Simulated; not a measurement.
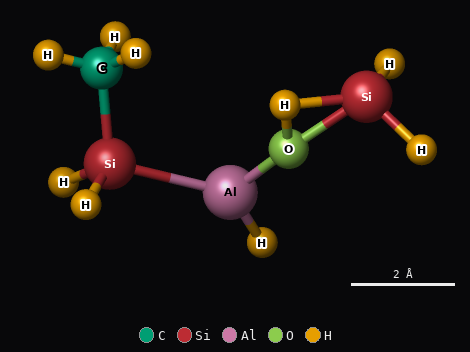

Fig. 1: The structure as given in the input (ball-and-stick view, seen at a tilt). Sticks mark near contacts.

**Molecular dynamics, with input and output: CH$_{9}$AlOSi$_{2}$ (part 1 of 6)**

- system: CH$_{9}$AlOSi$_{2}$
- method: RKS B3LYP-D4/def2-SVP

It belongs to a series of runs on one base structure; here: dynamics from the highest image of the converged band.

### Input
```yaml
crystal:
  periodic: [false, false, false]
  atoms:
    - { symbol: C, position_ang: [-0.643158, 1.921029, 1.182878] }
    - { symbol: Si, position_ang: [0.591414, 0.642921, 1.856016] }
    - { symbol: Al, position_ang: [0.539654, -1.385858, 0.479539] }
    - { symbol: O, position_ang: [0.364065, -1.059187, -1.223046] }
    - { symbol: Si, position_ang: [-0.280054, -1.185701, -2.992126] }
    - { symbol: H, position_ang: [-1.676787, 1.547258, 1.258681] }
    - { symbol: H, position_ang: [-0.579853, 2.864966, 1.747011] }
    - { symbol: H, position_ang: [-0.440685, 2.141228, 0.12251] }
    - { symbol: H, position_ang: [0.285242, 0.341845, 3.290173] }
    - { symbol: H, position_ang: [1.973346, 1.224233, 1.825035] }
    - { symbol: H, position_ang: [0.615162, -2.913501, 0.894903] }
    - { symbol: H, position_ang: [0.597859, -2.227158, -3.635763] }
    - { symbol: H, position_ang: [-1.598597, -1.902568, -2.841679] }
    - { symbol: H, position_ang: [0.239394, -0.038808, -1.935133] }
basis:
  gaussian: { orbitals: def2-SVP }
hamiltonian:
  xc: b3lyp
  dispersion: d4
md:
  timestep: 0.5
  n_steps: 200
  ensemble: nve
  temperature: 100.0
  initial_velocities: maxwell_boltzmann
  seed: 10393
```

Hardware: 2 threads of AMD EPYC (Zen 4), 16 GiB of memory available, shared host.

Command:
```bash
dft run input.yaml --threads 2 --pin off --max-ram 3072MiB --backend cpu --events-out ev --progress --plain --runs-dir out
```

### Output
```
Engine: dft, x86_64-unknown-linux-gnu
Functional definition: B3LYP
  parameter a0 = 0.2
  parameter ax = 0.72
  parameter ac = 0.81
  exchange = (1 - a0 - ax)*slater_x + ax*b88_x + a0*exact_x
  correlation = (1 - ac)*vwn_rpa_c + ac*lyp_c
1315 factors; integrals over basis functions are off by at most 3.4e-4 eV
mean field evaluation 1: about -25564.1928 eV, gradient 6.9e1 eV
mean field evaluation 2: about -25521.5972 eV, gradient 1.5e2 eV
mean field evaluation 4: about -25574.0147 eV, gradient 9.9e0 eV
mean field evaluation 8: about -25574.2613 eV, gradient 3.3e-1 eV
mean field evaluation 16: about -25574.2616 eV, gradient 4.2e-5 eV
mean field -25574.26158108 eV, -939.8367782476 hartree, gradient 4.2e-5 eV, S^2 0.000000; 0 other end points of the search recorded, 0 dependent functions left out
the calculation of the forces begins
reference -25574.26192302 eV, -939.8367908136 hartree; 32, 32 occupied and 95, 95 virtual orbitals, 1315 factors
md step     0: t =     0.00 fs  T =   100.0 K  F+E_penalty+E_count = -25574.73953308 eV  E_kin = 0.155112 eV  conserved = -25574.58442108 eV  (26 SCF iters)
these checks for a lower state are left out or cut short: starts, cluster_reference, orbital_swaps, neighbouring_geometries, increment
1315 factors; integrals over basis functions are off by at most 3.5e-4 eV
mean field -25574.26032654 eV, -939.8367321440 hartree, gradient 1.1e-5 eV, S^2 0.000000; 0 other end points of the search recorded, 0 dependent functions left out
the calculation of the forces begins
reference -25574.26066845 eV, -939.8367447090 hartree; 32, 32 occupied and 95, 95 virtual orbitals, 1315 factors
md step     1: t =     0.50 fs  T =    99.0 K  F+E_penalty+E_count = -25574.73802348 eV  E_kin = 0.153622 eV  conserved = -25574.58440169 eV  (24 SCF iters)
[... from here on the SCF iterations and repeated set-up lines of each step are left out, up to the last step ...]
md step     2: t =     1.00 fs  T =    96.3 K  F+E_penalty+E_count = -25574.73368569 eV  E_kin = 0.149339 eV  conserved = -25574.58434661 eV  (24 SCF iters)
md step     3: t =     1.50 fs  T =    92.3 K  F+E_penalty+E_count = -25574.72738961 eV  E_kin = 0.143118 eV  conserved = -25574.58427117 eV  (24 SCF iters)
md step     4: t =     2.00 fs  T =    87.8 K  F+E_penalty+E_count = -25574.72032412 eV  E_kin = 0.136128 eV  conserved = -25574.58419632 eV  (24 SCF iters)
md step     5: t =     2.50 fs  T =    83.5 K  F+E_penalty+E_count = -25574.71366920 eV  E_kin = 0.129528 eV  conserved = -25574.58414156 eV  (23 SCF iters)
md step     6: t =     3.00 fs  T =    80.1 K  F+E_penalty+E_count = -25574.70829200 eV  E_kin = 0.124174 eV  conserved = -25574.58411781 eV  (24 SCF iters)
md step     7: t =     3.50 fs  T =    77.7 K  F+E_penalty+E_count = -25574.70457696 eV  E_kin = 0.120453 eV  conserved = -25574.58412353 eV  (24 SCF iters)
md step     8: t =     4.00 fs  T =    76.3 K  F+E_penalty+E_count = -25574.70244824 eV  E_kin = 0.118302 eV  conserved = -25574.58414656 eV  (24 SCF iters)
md step     9: t =     4.50 fs  T =    75.7 K  F+E_penalty+E_count = -25574.70156182 eV  E_kin = 0.117394 eV  conserved = -25574.58416735 eV  (24 SCF iters)
md step    10: t =     5.00 fs  T =    75.7 K  F+E_penalty+E_count = -25574.70159329 eV  E_kin = 0.117423 eV  conserved = -25574.58417022 eV  (24 SCF iters)
md step    11: t =     5.50 fs  T =    76.3 K  F+E_penalty+E_count = -25574.70250118 eV  E_kin = 0.118357 eV  conserved = -25574.58414401 eV  (24 SCF iters)
md step    12: t =     6.00 fs  T =    77.8 K  F+E_penalty+E_count = -25574.70470088 eV  E_kin = 0.120614 eV  conserved = -25574.58408647 eV  (24 SCF iters)
md step    13: t =     6.50 fs  T =    80.7 K  F+E_penalty+E_count = -25574.70910500 eV  E_kin = 0.125103 eV  conserved = -25574.58400191 eV  (26 SCF iters)
md step    14: t =     7.00 fs  T =    85.8 K  F+E_penalty+E_count = -25574.71705079 eV  E_kin = 0.133150 eV  conserved = -25574.58390097 eV  (27 SCF iters)
md step    15: t =     7.50 fs  T =    94.4 K  F+E_penalty+E_count = -25574.73014994 eV  E_kin = 0.146357 eV  conserved = -25574.58379340 eV  (27 SCF iters)
md step    16: t =     8.00 fs  T =   107.3 K  F+E_penalty+E_count = -25574.75013400 eV  E_kin = 0.166447 eV  conserved = -25574.58368653 eV  (26 SCF iters)
md step    17: t =     8.50 fs  T =   125.8 K  F+E_penalty+E_count = -25574.77874690 eV  E_kin = 0.195165 eV  conserved = -25574.58358235 eV  (26 SCF iters)
md step    18: t =     9.00 fs  T =   151.0 K  F+E_penalty+E_count = -25574.81772631 eV  E_kin = 0.234249 eV  conserved = -25574.58347728 eV  (26 SCF iters)
md step    19: t =     9.50 fs  T =   184.1 K  F+E_penalty+E_count = -25574.86887741 eV  E_kin = 0.285513 eV  conserved = -25574.58336472 eV  (26 SCF iters)
md step    20: t =    10.00 fs  T =   226.3 K  F+E_penalty+E_count = -25574.93420102 eV  E_kin = 0.350962 eV  conserved = -25574.58323898 eV  (28 SCF iters)
md step    21: t =    10.50 fs  T =   279.1 K  F+E_penalty+E_count = -25575.01600865 eV  E_kin = 0.432908 eV  conserved = -25574.58310039 eV  (26 SCF iters, 3 dispersion substeps)
md step    22: t =    11.00 fs  T =   344.2 K  F+E_penalty+E_count = -25575.11693089 eV  E_kin = 0.533966 eV  conserved = -25574.58296514 eV  (26 SCF iters, 3 dispersion substeps)
md step    23: t =    11.50 fs  T =   423.5 K  F+E_penalty+E_count = -25575.23972876 eV  E_kin = 0.656864 eV  conserved = -25574.58286436 eV  (26 SCF iters, 3 dispersion substeps)
md step    24: t =    12.00 fs  T =   518.3 K  F+E_penalty+E_count = -25575.38683873 eV  E_kin = 0.803996 eV  conserved = -25574.58284318 eV  (26 SCF iters, 3 dispersion substeps)
md step    25: t =    12.50 fs  T =   629.7 K  F+E_penalty+E_count = -25575.55968525 eV  E_kin = 0.976734 eV  conserved = -25574.58295114 eV  (26 SCF iters, 3 dispersion substeps)
md step    26: t =    13.00 fs  T =   757.3 K  F+E_penalty+E_count = -25575.75790350 eV  E_kin = 1.174673 eV  conserved = -25574.58323058 eV  (26 SCF iters, 3 dispersion substeps)
md step    27: t =    13.50 fs  T =   899.3 K  F+E_penalty+E_count = -25575.97867609 eV  E_kin = 1.394980 eV  conserved = -25574.58369638 eV  (26 SCF iters, 3 dispersion substeps)
md step    28: t =    14.00 fs  T =  1052.2 K  F+E_penalty+E_count = -25576.21644669 eV  E_kin = 1.632119 eV  conserved = -25574.58432800 eV  (26 SCF iters, 3 dispersion substeps)
md step    29: t =    14.50 fs  T =  1210.8 K  F+E_penalty+E_count = -25576.46315957 eV  E_kin = 1.878091 eV  conserved = -25574.58506861 eV  (26 SCF iters, 3 dispersion substeps)
md step    30: t =    15.00 fs  T =  1368.8 K  F+E_penalty+E_count = -25576.70902772 eV  E_kin = 2.123183 eV  conserved = -25574.58584476 eV  (26 SCF iters, 3 dispersion substeps)
md step    31: t =    15.50 fs  T =  1519.6 K  F+E_penalty+E_count = -25576.94360670 eV  E_kin = 2.357023 eV  conserved = -25574.58658377 eV  (25 SCF iters, 3 dispersion substeps)
md step    32: t =    16.00 fs  T =  1656.7 K  F+E_penalty+E_count = -25577.15690577 eV  E_kin = 2.569680 eV  conserved = -25574.58722590 eV  (25 SCF iters, 3 dispersion substeps)
md step    33: t =    16.50 fs  T =  1774.6 K  F+E_penalty+E_count = -25577.34034444 eV  E_kin = 2.752619 eV  conserved = -25574.58772558 eV  (24 SCF iters, 3 dispersion substeps)
md step    34: t =    17.00 fs  T =  1869.2 K  F+E_penalty+E_count = -25577.48745729 eV  E_kin = 2.899399 eV  conserved = -25574.58805844 eV  (24 SCF iters, 3 dispersion substeps)
md step    35: t =    17.50 fs  T =  1938.0 K  F+E_penalty+E_count = -25577.59428913 eV  E_kin = 3.006081 eV  conserved = -25574.58820856 eV  (25 SCF iters, 3 dispersion substeps)
md step    36: t =    18.00 fs  T =  1980.1 K  F+E_penalty+E_count = -25577.65954153 eV  E_kin = 3.071354 eV  conserved = -25574.58818752 eV  (24 SCF iters, 5 dispersion substeps)
md step    37: t =    18.50 fs  T =  1996.2 K  F+E_penalty+E_count = -25577.68438835 eV  E_kin = 3.096363 eV  conserved = -25574.58802510 eV  (24 SCF iters, 3 dispersion substeps)
md step    38: t =    19.00 fs  T =  1988.3 K  F+E_penalty+E_count = -25577.67191822 eV  E_kin = 3.084147 eV  conserved = -25574.58777095 eV  (29 SCF iters, 3 dispersion substeps)
md step    39: t =    19.50 fs  T =  1959.1 K  F+E_penalty+E_count = -25577.62630127 eV  E_kin = 3.038835 eV  conserved = -25574.58746604 eV  (28 SCF iters, 3 dispersion substeps)
md step    40: t =    20.00 fs  T =  1911.4 K  F+E_penalty+E_count = -25577.55189026 eV  E_kin = 2.964755 eV  conserved = -25574.58713575 eV  (28 SCF iters, 3 dispersion substeps)
md step    41: t =    20.50 fs  T =  1847.6 K  F+E_penalty+E_count = -25577.45270380 eV  E_kin = 2.865908 eV  conserved = -25574.58679626 eV  (28 SCF iters, 3 dispersion substeps)
md step    42: t =    21.00 fs  T =  1770.3 K  F+E_penalty+E_count = -25577.33236504 eV  E_kin = 2.745911 eV  conserved = -25574.58645427 eV  (25 SCF iters, 3 dispersion substeps)
md step    43: t =    21.50 fs  T =  1681.6 K  F+E_penalty+E_count = -25577.19448759 eV  E_kin = 2.608394 eV  conserved = -25574.58609338 eV  (28 SCF iters, 3 dispersion substeps)
md step    44: t =    22.00 fs  T =  1584.6 K  F+E_penalty+E_count = -25577.04369892 eV  E_kin = 2.457965 eV  conserved = -25574.58573427 eV  (28 SCF iters, 3 dispersion substeps)
md step    45: t =    22.50 fs  T =  1482.7 K  F+E_penalty+E_count = -25576.88531815 eV  E_kin = 2.299910 eV  conserved = -25574.58540800 eV  (28 SCF iters, 3 dispersion substeps)
md step    46: t =    23.00 fs  T =  1379.1 K  F+E_penalty+E_count = -25576.72423441 eV  E_kin = 2.139106 eV  conserved = -25574.58512828 eV  (25 SCF iters, 3 dispersion substeps)
md step    47: t =    23.50 fs  T =  1276.2 K  F+E_penalty+E_count = -25576.56449199 eV  E_kin = 1.979591 eV  conserved = -25574.58490059 eV  (25 SCF iters, 3 dispersion substeps)
md step    48: t =    24.00 fs  T =  1176.3 K  F+E_penalty+E_count = -25576.40926655 eV  E_kin = 1.824539 eV  conserved = -25574.58472764 eV  (25 SCF iters, 3 dispersion substeps)
md step    49: t =    24.50 fs  T =  1080.7 K  F+E_penalty+E_count = -25576.26089346 eV  E_kin = 1.676289 eV  conserved = -25574.58460487 eV  (25 SCF iters, 3 dispersion substeps)
md step    50: t =    25.00 fs  T =   990.6 K  F+E_penalty+E_count = -25576.12097927 eV  E_kin = 1.536463 eV  conserved = -25574.58451605 eV  (25 SCF iters, 3 dispersion substeps)
md step    51: t =    25.50 fs  T =   906.6 K  F+E_penalty+E_count = -25575.99065718 eV  E_kin = 1.406219 eV  conserved = -25574.58443829 eV  (25 SCF iters, 3 dispersion substeps)
md step    52: t =    26.00 fs  T =   829.5 K  F+E_penalty+E_count = -25575.87094299 eV  E_kin = 1.286595 eV  conserved = -25574.58434808 eV  (25 SCF iters, 3 dispersion substeps)
md step    53: t =    26.50 fs  T =   760.0 K  F+E_penalty+E_count = -25575.76309234 eV  E_kin = 1.178863 eV  conserved = -25574.58422950 eV  (25 SCF iters, 3 dispersion substeps)
md step    54: t =    27.00 fs  T =   699.3 K  F+E_penalty+E_count = -25575.66884140 eV  E_kin = 1.084762 eV  conserved = -25574.58407895 eV  (25 SCF iters, 3 dispersion substeps)
md step    55: t =    27.50 fs  T =   648.9 K  F+E_penalty+E_count = -25575.59045304 eV  E_kin = 1.006546 eV  conserved = -25574.58390728 eV  (25 SCF iters, 3 dispersion substeps)
md step    56: t =    28.00 fs  T =   610.4 K  F+E_penalty+E_count = -25575.53054210 eV  E_kin = 0.946806 eV  conserved = -25574.58373617 eV  (25 SCF iters, 3 dispersion substeps)
md step    57: t =    28.50 fs  T =   585.5 K  F+E_penalty+E_count = -25575.49171551 eV  E_kin = 0.908120 eV  conserved = -25574.58359528 eV  (25 SCF iters, 3 dispersion substeps)
md step    58: t =    29.00 fs  T =   575.4 K  F+E_penalty+E_count = -25575.47607764 eV  E_kin = 0.892561 eV  conserved = -25574.58351619 eV  (25 SCF iters, 3 dispersion substeps)
md step    59: t =    29.50 fs  T =   580.9 K  F+E_penalty+E_count = -25575.48464433 eV  E_kin = 0.901114 eV  conserved = -25574.58353042 eV  (25 SCF iters, 3 dispersion substeps)
md step    60: t =    30.00 fs  T =   601.5 K  F+E_penalty+E_count = -25575.51665469 eV  E_kin = 0.932990 eV  conserved = -25574.58366469 eV  (25 SCF iters, 3 dispersion substeps)
md step    61: t =    30.50 fs  T =   635.1 K  F+E_penalty+E_count = -25575.56907812 eV  E_kin = 0.985176 eV  conserved = -25574.58390258 eV  (25 SCF iters, 3 dispersion substeps)
md step    62: t =    31.00 fs  T =   679.4 K  F+E_penalty+E_count = -25575.63803929 eV  E_kin = 1.053855 eV  conserved = -25574.58418397 eV  (27 SCF iters, 3 dispersion substeps)
md step    63: t =    31.50 fs  T =   732.9 K  F+E_penalty+E_count = -25575.72133592 eV  E_kin = 1.136741 eV  conserved = -25574.58459535 eV  (25 SCF iters, 3 dispersion substeps)
md step    64: t =    32.00 fs  T =   793.3 K  F+E_penalty+E_count = -25575.81572062 eV  E_kin = 1.230517 eV  conserved = -25574.58520383 eV  (24 SCF iters, 3 dispersion substeps)
md step    65: t =    32.50 fs  T =   855.7 K  F+E_penalty+E_count = -25575.91326411 eV  E_kin = 1.327252 eV  conserved = -25574.58601188 eV  (25 SCF iters, 3 dispersion substeps)
md step    66: t =    33.00 fs  T =   912.2 K  F+E_penalty+E_count = -25576.00194210 eV  E_kin = 1.414933 eV  conserved = -25574.58700870 eV  (25 SCF iters, 3 dispersion substeps)
md step    67: t =    33.50 fs  T =   954.0 K  F+E_penalty+E_count = -25576.06780164 eV  E_kin = 1.479694 eV  conserved = -25574.58810805 eV  (24 SCF iters, 3 dispersion substeps)
md step    68: t =    34.00 fs  T =   972.1 K  F+E_penalty+E_count = -25576.09685829 eV  E_kin = 1.507791 eV  conserved = -25574.58906760 eV  (24 SCF iters, 3 dispersion substeps)
md step    69: t =    34.50 fs  T =   960.1 K  F+E_penalty+E_count = -25576.07869585 eV  E_kin = 1.489262 eV  conserved = -25574.58943372 eV  (25 SCF iters, 3 dispersion substeps)
md step    70: t =    35.00 fs  T =   918.2 K  F+E_penalty+E_count = -25576.01294976 eV  E_kin = 1.424307 eV  conserved = -25574.58864324 eV  (23 SCF iters, 3 dispersion substeps)
md step    71: t =    35.50 fs  T =   857.7 K  F+E_penalty+E_count = -25575.91679855 eV  E_kin = 1.330365 eV  conserved = -25574.58643392 eV  (23 SCF iters, 3 dispersion substeps)
md step    72: t =    36.00 fs  T =   802.0 K  F+E_penalty+E_count = -25575.82738456 eV  E_kin = 1.243963 eV  conserved = -25574.58342125 eV  (24 SCF iters, 3 dispersion substeps)
md step    73: t =    36.50 fs  T =   780.3 K  F+E_penalty+E_count = -25575.79147857 eV  E_kin = 1.210278 eV  conserved = -25574.58120015 eV  (25 SCF iters, 3 dispersion substeps)
md step    74: t =    37.00 fs  T =   812.8 K  F+E_penalty+E_count = -25575.84211332 eV  E_kin = 1.260773 eV  conserved = -25574.58134014 eV  (24 SCF iters, 3 dispersion substeps)
md step    75: t =    37.50 fs  T =   898.0 K  F+E_penalty+E_count = -25575.97680472 eV  E_kin = 1.392870 eV  conserved = -25574.58393495 eV  (24 SCF iters, 3 dispersion substeps)
md step    76: t =    38.00 fs  T =  1011.7 K  F+E_penalty+E_count = -25576.15675276 eV  E_kin = 1.569317 eV  conserved = -25574.58743600 eV  (24 SCF iters, 3 dispersion substeps)
md step    77: t =    38.50 fs  T =  1121.0 K  F+E_penalty+E_count = -25576.32880416 eV  E_kin = 1.738762 eV  conserved = -25574.59004255 eV  (28 SCF iters, 3 dispersion substeps)
md step    78: t =    39.00 fs  T =  1199.4 K  F+E_penalty+E_count = -25576.45140050 eV  E_kin = 1.860438 eV  conserved = -25574.59096241 eV  (27 SCF iters, 3 dispersion substeps)
md step    79: t =    39.50 fs  T =  1235.6 K  F+E_penalty+E_count = -25576.50695354 eV  E_kin = 1.916488 eV  conserved = -25574.59046505 eV  (28 SCF iters, 3 dispersion substeps)
md step    80: t =    40.00 fs  T =  1231.2 K  F+E_penalty+E_count = -25576.49903496 eV  E_kin = 1.909773 eV  conserved = -25574.58926147 eV  (27 SCF iters, 3 dispersion substeps)
md step    81: t =    40.50 fs  T =  1195.8 K  F+E_penalty+E_count = -25576.44280606 eV  E_kin = 1.854852 eV  conserved = -25574.58795428 eV  (27 SCF iters, 3 dispersion substeps)
md step    82: t =    41.00 fs  T =  1140.8 K  F+E_penalty+E_count = -25576.35636356 eV  E_kin = 1.769485 eV  conserved = -25574.58687807 eV  (28 SCF iters, 3 dispersion substeps)
md step    83: t =    41.50 fs  T =  1075.9 K  F+E_penalty+E_count = -25576.25503005 eV  E_kin = 1.668908 eV  conserved = -25574.58612209 eV  (28 SCF iters, 3 dispersion substeps)
md step    84: t =    42.00 fs  T =  1007.6 K  F+E_penalty+E_count = -25576.14850882 eV  E_kin = 1.562890 eV  conserved = -25574.58561903 eV  (27 SCF iters, 3 dispersion substeps)
md step    85: t =    42.50 fs  T =   938.6 K  F+E_penalty+E_count = -25576.04119337 eV  E_kin = 1.455943 eV  conserved = -25574.58525006 eV  (28 SCF iters, 3 dispersion substeps)
md step    86: t =    43.00 fs  T =   871.1 K  F+E_penalty+E_count = -25575.93606526 eV  E_kin = 1.351187 eV  conserved = -25574.58487794 eV  (28 SCF iters, 3 dispersion substeps)
md step    87: t =    43.50 fs  T =   809.4 K  F+E_penalty+E_count = -25575.83994893 eV  E_kin = 1.255450 eV  conserved = -25574.58449909 eV  (28 SCF iters, 3 dispersion substeps)
md step    88: t =    44.00 fs  T =   758.3 K  F+E_penalty+E_count = -25575.76023312 eV  E_kin = 1.176168 eV  conserved = -25574.58406555 eV  (28 SCF iters, 3 dispersion substeps)
md step    89: t =    44.50 fs  T =   722.5 K  F+E_penalty+E_count = -25575.70432679 eV  E_kin = 1.120752 eV  conserved = -25574.58357433 eV  (28 SCF iters, 3 dispersion substeps)
md step    90: t =    45.00 fs  T =   707.2 K  F+E_penalty+E_count = -25575.68010664 eV  E_kin = 1.097009 eV  conserved = -25574.58309801 eV  (28 SCF iters, 3 dispersion substeps)
md step    91: t =    45.50 fs  T =   717.1 K  F+E_penalty+E_count = -25575.69500278 eV  E_kin = 1.112244 eV  conserved = -25574.58275892 eV  (27 SCF iters, 3 dispersion substeps)
md step    92: t =    46.00 fs  T =   755.3 K  F+E_penalty+E_count = -25575.75419525 eV  E_kin = 1.171511 eV  conserved = -25574.58268383 eV  (28 SCF iters, 3 dispersion substeps)
md step    93: t =    46.50 fs  T =   822.5 K  F+E_penalty+E_count = -25575.85876145 eV  E_kin = 1.275818 eV  conserved = -25574.58294392 eV  (28 SCF iters, 3 dispersion substeps)
md step    94: t =    47.00 fs  T =   916.2 K  F+E_penalty+E_count = -25576.00467556 eV  E_kin = 1.421161 eV  conserved = -25574.58351485 eV  (28 SCF iters, 3 dispersion substeps)
md step    95: t =    47.50 fs  T =  1030.8 K  F+E_penalty+E_count = -25576.18323703 eV  E_kin = 1.598956 eV  conserved = -25574.58428066 eV  (28 SCF iters, 3 dispersion substeps)
md step    96: t =    48.00 fs  T =  1159.0 K  F+E_penalty+E_count = -25576.38284869 eV  E_kin = 1.797769 eV  conserved = -25574.58508001 eV  (28 SCF iters, 3 dispersion substeps)
md step    97: t =    48.50 fs  T =  1293.0 K  F+E_penalty+E_count = -25576.59142391 eV  E_kin = 2.005649 eV  conserved = -25574.58577508 eV  (28 SCF iters, 3 dispersion substeps)
md step    98: t =    49.00 fs  T =  1426.1 K  F+E_penalty+E_count = -25576.79840739 eV  E_kin = 2.212106 eV  conserved = -25574.58630153 eV  (28 SCF iters, 3 dispersion substeps)
md step    99: t =    49.50 fs  T =  1553.0 K  F+E_penalty+E_count = -25576.99553796 eV  E_kin = 2.408850 eV  conserved = -25574.58668829 eV  (28 SCF iters, 3 dispersion substeps)
md step   100: t =    50.00 fs  T =  1669.0 K  F+E_penalty+E_count = -25577.17583348 eV  E_kin = 2.588801 eV  conserved = -25574.58703245 eV  (28 SCF iters, 3 dispersion substeps)
md step   101: t =    50.50 fs  T =  1770.0 K  F+E_penalty+E_count = -25577.33293427 eV  E_kin = 2.745535 eV  conserved = -25574.58739944 eV  (28 SCF iters, 3 dispersion substeps)
md step   102: t =    51.00 fs  T =  1854.8 K  F+E_penalty+E_count = -25577.46490053 eV  E_kin = 2.876960 eV  conserved = -25574.58794041 eV  (24 SCF iters, 3 dispersion substeps)
md step   103: t =    51.50 fs  T =  1920.4 K  F+E_penalty+E_count = -25577.56751103 eV  E_kin = 2.978704 eV  conserved = -25574.58880746 eV  (25 SCF iters, 3 dispersion substeps)
md step   104: t =    52.00 fs  T =  1959.5 K  F+E_penalty+E_count = -25577.62947680 eV  E_kin = 3.039421 eV  conserved = -25574.59005543 eV  (26 SCF iters, 3 dispersion substeps)
md step   105: t =    52.50 fs  T =  1961.6 K  F+E_penalty+E_count = -25577.63426182 eV  E_kin = 3.042656 eV  conserved = -25574.59160612 eV  (25 SCF iters, 3 dispersion substeps)
```

Cost: the B3LYP-D4/def2-SVP dynamics run behind this (14 atoms in its input) took 8.1 min on 2 threads of AMD EPYC 9R14 (Zen 4). The machine was shared, and the program was a development build.
